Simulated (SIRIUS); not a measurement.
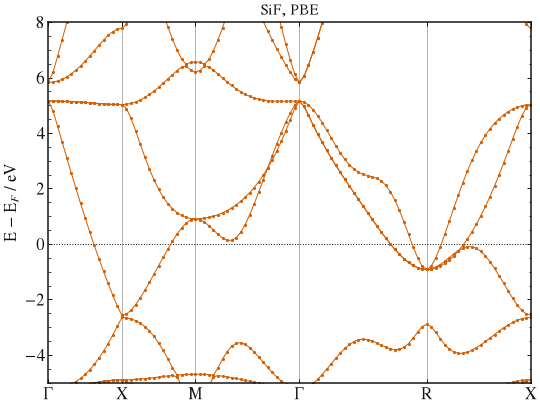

Band structure. Energies are counted from the Fermi level.

Question: What lattice type does the k path imply?

Answer: A simple cubic lattice: the path Γ–X–M–Γ–R–X runs through the special points of its Brillouin zone.

System: CsCl-type SiF, space group Pm-3m (No. 221), 2 atoms in the cell.

```xyz
2
Lattice="3.0286 0.0000 0.0000 0.0000 3.0286 0.0000 0.0000 0.0000 3.0286" Properties=species:S:1:pos:R:3 pbc="T T T"
Si    1.5143    1.5143    1.5143
F     0.0000    0.0000    0.0000
```

SIRIUS 7.12.0; PBE, all-electron FP-LAPW, no spin polarisation, no spin-orbit coupling, 9×9×9 k mesh, Fermi-Dirac smearing of 0.05 eV.

Question: Does this material conduct, going by its bands?

Answer: A metal: 3 bands cross the Fermi level along this path.

Question: On which lines of the path do bands cross the Fermi level?

Answer: Bands cross the Fermi level on Γ–X, X–M, Γ–R and R–X, and not on M–Γ.

An odd number of electrons without spin polarisation forces a metal. The cell was built by a generator and needn't be a form met in nature.

Time and hardware: the PBE band structure behind this (2 atoms in its input) needed 1.9 min on one thread of Arm Neoverse V1. The host was shared with other jobs, which can slow a run.
